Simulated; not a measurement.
**A ladder of methods for SiH2SO (SMILES O[Si]S)**

SiH2SO has 5 atoms, charge 0, and is taken as a singlet. As SMILES, `O[Si]S`. The shape is that of a PBE0-D4/def2-TZVP optimisation. This is one conformer, not always the lowest.

```xyz
5

O    -1.1947   -0.6589   -0.3258
Si   -0.9568    0.9513   -0.0795
S     1.1677    1.1186    0.3603
H    -0.4894   -1.3081   -0.2672
H     1.5230   -0.1765    0.2707
```

Quantity: the energy change with the Si2–S3 bond stretched from 2.176 to 5.440 Å, in eV. The values are calculated.

```
                      level                    kind  program  value (eV)  less FCI/STO-3G  CPU time (all runs)
    PBE/STO-3G (restricted)                     GGA  unnamed        5.09            +1.28                5.4 s
  BHLYP/STO-3G (restricted)           global hybrid  unnamed        6.47            +2.66                2.9 s
r2SCAN0/STO-3G (restricted)         hybrid meta-GGA  unnamed        6.04            +2.23                 10 s
  wB97X/STO-3G (restricted)  range-separated hybrid  unnamed        6.96            +3.15                 14 s
    MP2/STO-3G (restricted)     perturbation theory  unnamed        4.17            +0.36               0.42 s
   CCSD/STO-3G (restricted)   coupled cluster or CI  unnamed        3.86            +0.05               0.48 s
  CCSDT/STO-3G (restricted)   coupled cluster or CI  unnamed        3.82            +0.01                1.4 s
                 FCI/STO-3G      exact in the basis  unnamed        3.81             0.00                 55 s
```

FCI/STO-3G is exact within its basis and frozen core, so for wave-function methods in that basis the difference is their error; functionals converge differently with the basis, so for them it is only a difference. The first shape isn't each level's own minimum. The values span 3.81 to 6.96 eV. All rows use very small basis sets, so even the best lies far from the true value. Times are those of the runs behind each value, whatever else they computed, on shared processors: orders of magnitude only.

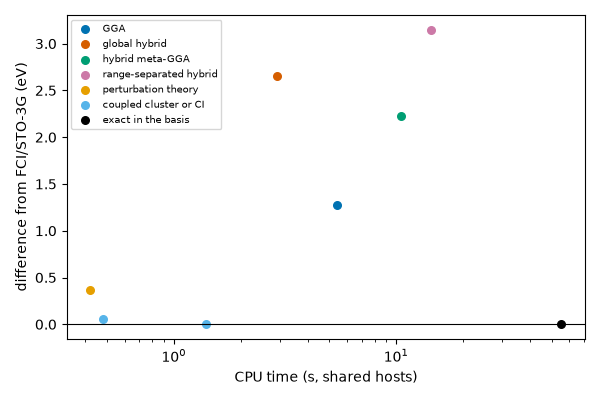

Difference from FCI/STO-3G against processor time, one point a level.

Time and hardware: 16 timed runs behind this (inputs of 5 atoms) took 0.14 to 39 s of wall time each (median 1.5 s), on one thread of Arm Neoverse V2. Launch command of the longest: `dft run molecule.yaml --threads 1 --pin off --max-ram 2610MiB --events-out events.jsonl --progress --plain --runs-dir runs`. The hosts were shared, and the program was a development build.
